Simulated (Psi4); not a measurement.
Property calculation of GaH2O

GaH2O, multiplicity 2, SMILES [O][GaH2], set up with CASSCF/cc-pVDZ, ROHF, DKH2 (Psi4 1.11).

The geometry comes from this level: PBE0-D4/def2-TZVP.

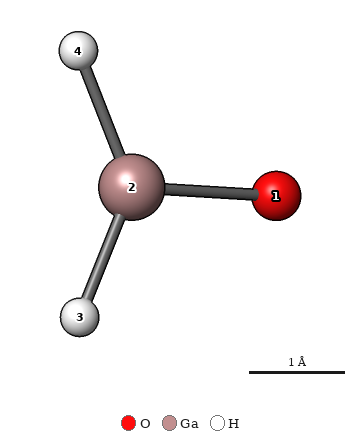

**Figure 1.** The input geometry (ball-and-stick view, seen at a tilt; atoms are numbered from 1 in the order of the input). Sticks mark near contacts. Bond lengths as drawn: Ga–H 1.56 Å and Ga–O 1.79 Å.

Input (calc.dat):
```
memory 1.6 GB

molecule {
  0 2
  O     -0.885700    -0.494600     1.322100
  Ga     0.078800     0.019500    -0.100900
  H     -0.675200    -0.040800    -1.460300
  H      1.537600     0.455600     0.218700
  units angstrom
  symmetry c1
  no_reorient
  no_com
}

set globals {
  reference rohf
  restricted_docc [17]
  mcscf_type df
  mcscf_algorithm ts
  mcscf_maxiter 40
  active [6]
  nat_orbs true
  mcscf_r_convergence 0.0001
  mcscf_e_convergence 1e-06
  guess atom
  relativistic dkh
  dkh_order 2
}

result, w = energy("casscf/cc-pVDZ", return_wfn=True)
oeprop(w, "DIPOLE", "LOWDIN_CHARGES", "ESP_AT_NUCLEI", "NO_OCCUPATIONS")
print_variables()
```

Command:
```bash
psi4 calc.dat calc.out -n 1
```

The program's output:
```
Psi4 1.11 release

RuntimeError:
Fatal Error: ATOM is not a valid choice

Printing out the relevant lines from the Psithon --> Python processed input file:
    core.set_global_option("MCSCF_MAXITER", 40)
    core.set_global_option("ACTIVE", [6])
    core.set_global_option("NAT_ORBS", "true")
    core.set_global_option("MCSCF_R_CONVERGENCE", 0.0001)
    core.set_global_option("MCSCF_E_CONVERGENCE", 1e-06)
--> core.set_global_option("GUESS", "atom")
    core.set_global_option("RELATIVISTIC", "dkh")
    core.set_global_option("DKH_ORDER", 2)
    result, w = energy("casscf/cc-pVDZ", return_wfn=True)
    oeprop(w, "DIPOLE", "LOWDIN_CHARGES", "ESP_AT_NUCLEI", "NO_OCCUPATIONS")
    print_variables()

!----------------------------------------------------------------------------------!
!                                                                                  !
! Fatal Error: ATOM is not a valid choice                                          !
!                                                                                  !
!----------------------------------------------------------------------------------!

    Psi4 run time: 0:00:00.02
```

Outcome:

| quantity | value |
| --- | --- |
| outcome | refused by the program |
| hardware | 1 thread of AMD EPYC (Zen 3), 24 GiB of memory available, shared host |

Diagnosis:

Some settings of this run were drawn to be unusual or wrong (guess set to atom). The program refused the input: “Fatal Error: ATOM is not a valid choice”

Cost: the Psi4 run behind this (4 atoms in its input) lasted 1.1 s of wall time on one thread of AMD EPYC 7B13 (Zen 3). The machine was shared with other jobs.
